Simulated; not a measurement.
# LaAgSO (P4/nmm): the equilibrium volume

Aim: the volume at which the pressure of LaAgSO (P4/nmm) vanishes. The cell was built by placing the elements on the sites of a structure type; the runs don't test whether it is the stable form.

Computed with an electronic-structure code (DFT r²SCAN, scalar-relativistic, plane waves, PAW, unless a step's input says otherwise).

6 further runs of the same task are left out: 2 that didn't finish, 4 set aside as unsound or not needed.

## (1) The system as given

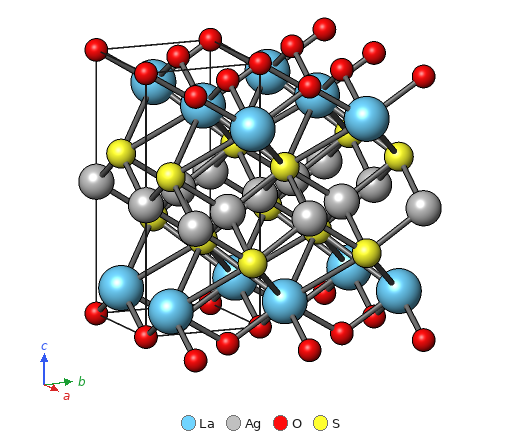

The starting structure, seen slightly off an axis (lanthanum blue, silver light grey, oxygen red, sulfur yellow). 2×2×1 cells are drawn. Atoms on the faces are drawn again on the opposite ones.

Structure file:

```
CELL_PARAMETERS angstrom
4.10420 0.00000 0.00000
0.00000 4.10420 0.00000
0.00000 0.00000 8.88988
ATOMIC_POSITIONS crystal
La 0.50000 0.00000 0.14150
La 0.00000 0.50000 0.85850
Ag 0.00000 0.00000 0.50000
Ag 0.50000 0.50000 0.50000
O 0.00000 0.00000 0.00000
O 0.50000 0.50000 0.00000
S 0.50000 0.00000 0.65120
S 0.00000 0.50000 0.34880
```

## (2) The first run (r²SCAN, 4×4×2 mesh)

input.yaml

```yaml
crystal:
  lattice:
    - [4.10419672, 0.0, 0.0]
    - [0.0, 4.10419672, 0.0]
    - [0.0, 0.0, 8.88988335]
  atoms:
    - { symbol: La, position: [0.5, 0.0, 0.1415] }
    - { symbol: La, position: [0.0, 0.5, 0.8585] }
    - { symbol: Ag, position: [0.0, 0.0, 0.5] }
    - { symbol: Ag, position: [0.5, 0.5, 0.5] }
    - { symbol: O, position: [0.0, 0.0, 0.0] }
    - { symbol: O, position: [0.5, 0.5, 0.0] }
    - { symbol: S, position: [0.5, 0.0, 0.6512] }
    - { symbol: S, position: [0.0, 0.5, 0.3488] }
basis:
  ecutwfc: 500
kpoints:
  mp_grid: { grid: [4, 4, 2] }
hamiltonian:
  xc: r2scan
scf:
  occupations: { method: gaussian, width: 0.1 }
output:
  forces: true
  stress: true
  eigenvalues: true
```

Command:

```console
$ dft run input.yaml --threads 8 --pin off --max-ram 14336MiB --backend cpu --events-out ev --progress --plain --runs-dir out
```

The log of the run, shortened:

```text
Warning: RAYON_NUM_THREADS=8 ignored (pool sized by the plan → 8); use --threads N
[...]
Pseudopotentials: kind: paw
Pseudopotential: La, paw, valence charge 11, recommended cutoff 500 eV (meta_gga), La.paw
Pseudopotential: Ag, paw, valence charge 19, recommended cutoff 500 eV (meta_gga), Ag.paw
Pseudopotential: O, paw, valence charge 6, recommended cutoff 500 eV (meta_gga), O.paw
Pseudopotential: S, paw, valence charge 6, recommended cutoff 500 eV (meta_gga), S.paw
Functional definition: r2SCAN
[...]
Crystal: 8 atoms, lattice volume = 149.745 Å³
Basis set: ecut = 500 eV, 3841 PW (Γ), exchange–correlation on 120×120×288 points (64 copies of the dense FFT grid, shifted against one another)
Bands: 51, of which v1, the nominal top of the filled ones, is band 42 counted from 1 (41 counted from 0)
Symmetry: 16 space group operations
Space group: P4/nmm (ITA 129), of the structure as read, at distance tolerance 5.3e-5 Å
k-points: 12 of 32
[...]
SCF iter   1: F=—  HF=-30697.377067 eV  |F-HF|=—  |Δ(HF+E_count)|=         —  Δρ=1.22e-2  dr2=3.07e-1  dr2_τ=1.64e-1  ethr=1.77e-3  ⟨swp⟩=6.8  Hψ=2361  notcnv=0
[...]
SCF iter   9: F=-30697.466496 eV  HF=-30697.466496 eV  |F-HF|=2.46e-9  |Δ(HF+E_count)|=   1.41e-8  Δρ=1.52e-6  dr2=4.08e-9  dr2_τ=3.05e-10  ethr=1.19e-10  ⟨swp⟩=12.3  Hψ=2987  notcnv=0
[...]
SCF converged after 9 iterations
Free energy (F): -30697.466496 eV
[...]
E sigma→0 (E₀):  -30697.466496 eV
Fermi energy:    12.526004 eV
[...]
--- Forces (eV/Å), atoms counted from 1 ---
  atom   1  La    -0.00000000     0.00000000    -0.19371291
  atom   2  La    -0.00000000     0.00000000     0.19371291
  atom   3  Ag     0.00000000     0.00000000     0.00000000
  atom   4  Ag     0.00000000     0.00000000     0.00000000
  atom   5  O     -0.00000000     0.00000000    -0.00000000
  atom   6  O     -0.00000000     0.00000000     0.00000000
  atom   7  S      0.00000000     0.00000000     3.31265931
  atom   8  S      0.00000000     0.00000000    -3.31265931
[...]
--- Stress (GPa, compression-positive) ---
        5.414023       0.000000       0.000000
        0.000000       5.414023       0.000000
        0.000000       0.000000       3.318505
  P = ⅓ Tr σ = 4.7155 GPa (47.155 kbar)
--- Band table (eV; the first three rows and the last of 12) ---
[...]
```

It took 3 s on 8 threads of Arm Neoverse V1, shared host; peak memory 1 GiB.

Read off: volume 18.718 Å³/atom, pressure 4.72 GPa, gap on the mesh 1.61 eV.

## (3) Relaxing cell and atoms (r²SCAN, 6×6×2 mesh)

input.yaml: that of step 2 with these lines changed.

```diff
@@ -17,3 +17,3 @@
 kpoints:
-  mp_grid: { grid: [4, 4, 2] }
+  mp_grid: { grid: [6, 6, 2] }
 hamiltonian:
@@ -26 +26,6 @@
   eigenvalues: true
+relax:
+  adjacent_minimum: "off"
+  f_tol: 0.05
+  max_steps: 80
+  cell: { stress_tol: 0.5 }
```

Command:

```console
$ dft run input.yaml --threads 8 --pin off --max-ram 14336MiB --backend cpu --events-out ev --progress --plain --runs-dir out
```

The log of the run:

```text
Warning: RAYON_NUM_THREADS=8 ignored (pool sized by the plan → 8); use --threads N
Engine: dft, aarch64-unknown-linux-gnu
Pseudopotentials: kind: paw
Pseudopotential: La, paw, valence charge 11, recommended cutoff 500 eV (meta_gga), La.paw
Pseudopotential: Ag, paw, valence charge 19, recommended cutoff 500 eV (meta_gga), Ag.paw
Pseudopotential: O, paw, valence charge 6, recommended cutoff 500 eV (meta_gga), O.paw
Pseudopotential: S, paw, valence charge 6, recommended cutoff 500 eV (meta_gga), S.paw
Functional definition: r2SCAN
  parameter k0 = 0.174
  parameter k1 = 0.065
  parameter a1 = 4.9479
  exchange = r2scan_x(k0 = k0, k1 = k1, a1 = a1)
  correlation = r2scan_c
Crystal: 8 atoms, lattice volume = 149.745 Å³
Basis set: ecut = 500 eV, 3841 PW (Γ), exchange–correlation on 120×120×288 points (64 copies of the dense FFT grid, shifted against one another)
Bands: 51, of which v1, the nominal top of the filled ones, is band 42 counted from 1 (41 counted from 0)
Symmetry: 16 space group operations
Space group: P4/nmm (ITA 129), of the structure as read, at distance tolerance 5.3e-5 Å
k-points: 20 of 72
Non-local potential: La, projectors of the file, l = 0: 3, l = 1: 2, l = 2: 2, l = 3: 3
Non-local potential: Ag, projectors of the file, l = 0: 3, l = 1: 2, l = 2: 2, l = 3: 1
Non-local potential: O, projectors of the file, l = 0: 2, l = 1: 2, l = 2: 1
Non-local potential: S, projectors of the file, l = 0: 2, l = 1: 2, l = 2: 2
PAW form: soft (Blöchl's): semilocal exchange-correlation on the pseudo side does not see the compensation charge
PAW frozen core: La, regenerated for the run's functional (the file was generated under x = pbe(κ = 0.804, μ = 0.2195149727645171), c = pbe(β = 0.06672455060314922))
PAW frozen core: Ag, regenerated for the run's functional (the file was generated under x = pbe(κ = 0.804, μ = 0.2195149727645171), c = pbe(β = 0.06672455060314922))
PAW frozen core: O, regenerated for the run's functional (the file was generated under x = pbe(κ = 0.804, μ = 0.2195149727645171), c = pbe(β = 0.06672455060314922))
PAW frozen core: S, regenerated for the run's functional (the file was generated under x = pbe(κ = 0.804, μ = 0.2195149727645171), c = pbe(β = 0.06672455060314922))
PAW one-centre angular grid: La, 974 points (default); XC on 160 Gauss nodes
PAW one-centre angular grid: Ag, 590 points (default); XC on 160 Gauss nodes
PAW one-centre angular grid: O, 302 points (default); XC on 160 Gauss nodes
PAW one-centre angular grid: S, 302 points (default); XC on 160 Gauss nodes
Initial density: superposition of atomic densities (neutral atoms: chi_scale 0, normalization atom), corrected by the library's trained network
Initial wavefunctions: pseudopotential atomic-orbital guess
Functional: x = r2scan, c = r2scan; τ floored in thin density (d = 2e-4 eV/Å³)
SCF iter   1: F=—  HF=-30697.402358 eV  |F-HF|=—  |Δ(HF+E_count)|=         —  Δρ=1.21e-2  dr2=3.07e-1  dr2_τ=1.63e-1  ethr=1.77e-3  ⟨swp⟩=7.1  Hψ=3965  notcnv=0
preconditioner: auto → Resta (q_TF=auto, 2.478 Å⁻¹)  ε∞=5.7  [insulator: Δε(μ)=1.692 eV  Ē_g=11.162 eV  σ=0.100 eV  W_gap=1.00  n_scr=38 (ndim 8)  ℏωp=24.3 eV  f_vac=0.002  D(μ)=0.00/eV (n_scr^D=0)  ε∞_Penn≈5.7]
SCF iter   2: F=—  HF=-30697.494140 eV  |F-HF|=—  |Δ(HF+E_count)|=   9.18e-2  Δρ=5.29e-3  dr2=2.65e-2  dr2_τ=6.83e-3  ethr=3.65e-4  ⟨swp⟩=3.8  Hψ=2037  notcnv=0  defer=89
SCF iter   3: F=—  HF=-30697.491508 eV  |F-HF|=—  |Δ(HF+E_count)|=   2.63e-3  Δρ=2.17e-3  dr2=5.92e-3  dr2_τ=3.41e-4  ethr=3.15e-5  ⟨swp⟩=3.0  Hψ=1748  notcnv=0  defer=89
SCF iter   4: F=—  HF=-30697.491161 eV  |F-HF|=—  |Δ(HF+E_count)|=   3.47e-4  Δρ=5.37e-4  dr2=3.70e-4  dr2_τ=3.54e-5  ethr=7.05e-6  ⟨swp⟩=2.3  Hψ=1623  notcnv=0  defer=89
SCF iter   5: F=—  HF=-30697.491217 eV  |F-HF|=—  |Δ(HF+E_count)|=   5.64e-5  Δρ=2.88e-4  dr2=1.35e-4  dr2_τ=1.28e-5  ethr=4.40e-7  ⟨swp⟩=2.0  Hψ=1596  notcnv=0  defer=89
SCF iter   6: F=—  HF=-30697.491197 eV  |F-HF|=—  |Δ(HF+E_count)|=   1.98e-5  Δρ=6.54e-5  dr2=8.00e-6  dr2_τ=3.79e-7  ethr=1.60e-7  ⟨swp⟩=2.0  Hψ=1570  notcnv=0  defer=89
SCF iter   7: F=—  HF=-30697.491198 eV  |F-HF|=—  |Δ(HF+E_count)|=   1.15e-6  Δρ=3.06e-5  dr2=1.71e-6  dr2_τ=1.11e-7  ethr=9.52e-9  ⟨swp⟩=2.0  Hψ=1656  notcnv=0  defer=89
SCF iter   8: F=—  HF=-30697.491198 eV  |F-HF|=—  |Δ(HF+E_count)|=   1.77e-7  Δρ=8.23e-6  dr2=1.15e-7  dr2_τ=4.14e-9  ethr=2.03e-9  ⟨swp⟩=2.0  Hψ=1457  notcnv=0  defer=89
SCF iter   9: F=-30697.491198 eV  HF=-30697.491198 eV  |F-HF|=2.42e-9  |Δ(HF+E_count)|=   1.25e-8  Δρ=1.53e-6  dr2=4.00e-9  dr2_τ=3.15e-10  ethr=1.19e-10  ⟨swp⟩=13.3  Hψ=5292  notcnv=0
SCF 1 converged in 9 iterations: F = -30697.491198 eV  dr2 = 4.00e-9
relax step   1: F+E_penalty+E_count = -30697.49119818 eV  Δ(F+E_penalty+E_count) = +0.000e0 eV  max|allowed force component| = 3.276e0 eV/Å  Δτ_max = 0.0000 Å  P = +4.691 GPa  Ω = 149.745 Å³  (9 SCF iters, dr2 threshold 1.00e-7 eV, accepted)
[... 15 lines left out ...]
relax step   2: F+E_penalty+E_count = -30698.37960448 eV  Δ(F+E_penalty+E_count) = -8.884e-1 eV  max|allowed force component| = 1.388e0 eV/Å  Δτ_max = 0.1946 Å  P = +1.565 GPa  Ω = 149.013 Å³  energy of the carried Pulay correction = +2.453e-4 eV  (7 SCF iters, dr2 threshold 8.00e-7 eV, accepted)
[... 13 lines left out ...]
relax step   3: F+E_penalty+E_count = -30698.63213928 eV  Δ(F+E_penalty+E_count) = -2.525e-1 eV  max|allowed force component| = 4.430e-1 eV/Å  Δτ_max = 0.1476 Å  P = +0.362 GPa  Ω = 151.203 Å³  energy of the carried Pulay correction = -4.849e-4 eV  (8 SCF iters, dr2 threshold 8.00e-7 eV, accepted)
[... 13 lines left out ...]
relax step   4: F+E_penalty+E_count = -30698.59009564 eV  Δ(F+E_penalty+E_count) = +4.204e-2 eV  max|allowed force component| = 6.244e-1 eV/Å  Δτ_max = 0.0691 Å  P = +1.374 GPa  Ω = 146.424 Å³  energy of the carried Pulay correction = +1.122e-3 eV  (7 SCF iters, dr2 threshold 8.00e-7 eV, rejected (line search))
[... 15 lines left out ...]
relax step   5: F+E_penalty+E_count = -30698.64780181 eV  Δ(F+E_penalty+E_count) = -1.566e-2 eV  max|allowed force component| = 2.845e-2 eV/Å  Δτ_max = 0.0221 Å  P = +0.057 GPa  Ω = 150.566 Å³  energy of the carried Pulay correction = -2.735e-4 eV  (9 SCF iters, accepted)
[... 8 lines left out ...]
relax step   6: F+E_penalty+E_count = -30698.64813286 eV  Δ(F+E_penalty+E_count) = -3.311e-4 eV  max|allowed force component| = 2.851e-2 eV/Å  Δτ_max = 0.0000 Å  P = +0.060 GPa  Ω = 150.566 Å³  stress off target by 1.44e-1 GPa  SCF on the basis re-selected at this cell (its energy is not comparable with the rows above)  (3 SCF iters)
basis re-selected at this cell: Δ(F+E_penalty+E_count) = -3.311e-4 eV, ΔP = +0.003 GPa vs the last step (what re-selecting the basis moved, of the pressure what is left beyond the Pulay correction that the steps carried, after the strain that the cell walked since its last selection, with what the two solves' SCF thresholds leave and, on support functions, any second-order correction that the steps lacked; it is no measure of the basis error at this ecutwfc). This SCF's stress stands 1.44e-1 GPa from its target on what of the cell is left free (relax.cell.stress_tol is 5.00e-1 GPa) and its largest allowed force component is 2.85e-2 eV/Å (relax.f_tol is 5.00e-2 eV/Å): within both
SCF converged after 3 iterations
Free energy (F): -30698.648133 eV
Harris-Foulkes:  -30698.648133 eV  (|F-HF|=2.03e-8)
Internal energy: -30698.648133 eV  (E = F + TS)
E sigma→0 (E₀):  -30698.648133 eV
Fermi energy:    11.625537 eV
--- Per-component energies (eV) ---
  E_band       = -710.886612
  E_kinetic    = 2009.164721
  E_local      = -8783.055550  (includes V_loc(G=0)·N_el)
  E_nonlocal   = 506.747288
  E_hartree    = 3899.711251
  E_xc         = -953.671826
  E_vxc        = -1249.464562  (∫ρ·V_xc dr)
  E_paw        = -20263.105887  (= ΣΔE_a)
  E_vpaw       = -1070.098542  (= ΣTr[D̂ρ^β])
  E_aug_tail   = 0.002127  (compensation charges beyond the density's cutoff)
  E_vtau       = 76.390914  (kinetic-family band-sum trace: ∫τ·v_τ [+ j·A + Jᵃ·Aᵃ] dr)
  E_ewald      = -7113.275244
  E_core_change = -1.165012  (= ΣΔE_core)
  E_smearing   = -0.000000  (= −TS)
  E_closure    = 0.000000  (closes the sum)
  Σ components = -30698.648133   (vs F -30698.648133, Δ=0.00e0)
--- Forces (eV/Å), atoms counted from 1 ---
  atom   1  La     0.00000000     0.00000000     0.02850513
  atom   2  La     0.00000000     0.00000000    -0.02850513
  atom   3  Ag     0.00000000     0.00000000    -0.00000000
  atom   4  Ag     0.00000000     0.00000000     0.00000000
  atom   5  O      0.00000000     0.00000000     0.00000000
  atom   6  O      0.00000000     0.00000000    -0.00000000
  atom   7  S      0.00000000     0.00000000     0.00967222
  atom   8  S      0.00000000     0.00000000    -0.00967222
  max |Σ_I F_I| component: 4.51e-17 eV/Å
--- Stress (GPa, compression-positive) ---
        0.018186       0.000000       0.000000
        0.000000       0.018186       0.000000
        0.000000       0.000000       0.143543
  P = ⅓ Tr σ = 0.0600 GPa (0.600 kbar)
--- Band table (eV; the first three rows and the last of 20) ---
  k-point 0: bands = ["-82.6536", "-82.6410", "-45.3533", "-45.3533", "-45.2779", "-45.2688", "-45.2688", "-45.2612", "-21.4593", "-21.2370", "-8.4956", "-7.2810", "-4.8398", "-4.8398", "-4.5910", "-4.3753", "-4.3753", "-3.4245", "-1.7260", "-1.5814", "5.3870", "5.4455", "5.8745", "5.9325", "5.9325", "6.9482", "7.1092", "7.2023", "7.2023", "7.4285", "7.4285", "7.6341", "7.7756", "8.1577", "8.6070", "8.6070", "8.8249", "9.2964", "9.2964", "10.0684", "10.7376", "10.7376", "12.5096", "13.8817", "14.2796", "14.3927", "14.8348", "15.0192", "15.0192", "15.0227", "15.0583"]
[... 3 lines left out ...]
--- Relaxed structure (5 steps of the walk, 4 accepted, 1 SCFs on fresh bases) ---
  F+E_penalty+E_count = -30698.64813286 eV   max|allowed force component| = 2.851e-2 eV/Å   (the final SCF, on the basis selected at the relaxed cell)
  cell:  # Å, volume = 150.5657 Å³
    - [4.070607105056453, 7.4425402524184e-35, 0.0]
    - [7.4425402524184e-35, 4.070607105056453, 0.0]
    - [0.0, 0.0, 9.086732041400136]
  atoms:
    - { symbol: La, position: [0.5, -3.265105576950532e-36, 0.13524905322807182] }
    - { symbol: La, position: [2.8732929077164676e-35, 0.5, 0.8647509467719283] }
    - { symbol: Ag, position: [2.8366320731682515e-35, -1.206370586852249e-35, 0.5] }
    - { symbol: Ag, position: [0.5, 0.5, 0.5] }
    - { symbol: O, position: [1.6084941158029986e-35, 5.533494714621427e-36, 0.0] }
    - { symbol: O, position: [0.5, 0.5, 0.0] }
    - { symbol: S, position: [0.5, 1.1399228242336064e-35, 0.6918605814320667] }
    - { symbol: S, position: [-9.628051673225356e-35, 0.5, 0.3081394185679332] }
```

Wall time 25 s (8 threads of Arm Neoverse V1, shared host); peak memory 1.1 GiB.

How the relaxation went:

```
step  energy from step 1 (meV/atom)  largest force component (eV/Å)  pressure (GPa)  volume (Å³/atom)
   1                            0.0                           3.276            4.69            18.718
   2                         -111.1                           1.388            1.57            18.627
   3                         -142.6                           0.443            0.36            18.900
   4                         -137.4                           0.624            1.37            18.303
   5                         -144.6                           0.028            0.06            18.821
   6                         -144.6                           0.029            0.06            18.821
```

Step 1 is the start. Step 4 was tried and not accepted. Step 6 repeats the geometry before it on a plane-wave basis chosen anew for the final cell, which leaves the energy as it was.

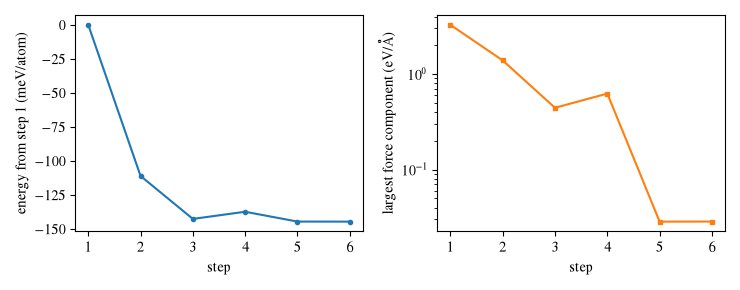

Energy (left) and largest force (right) by step.

In short: volume 18.821 Å³/atom, pressure 0.06 GPa, mesh gap 1.77 eV.

[end of part 1 of 2]
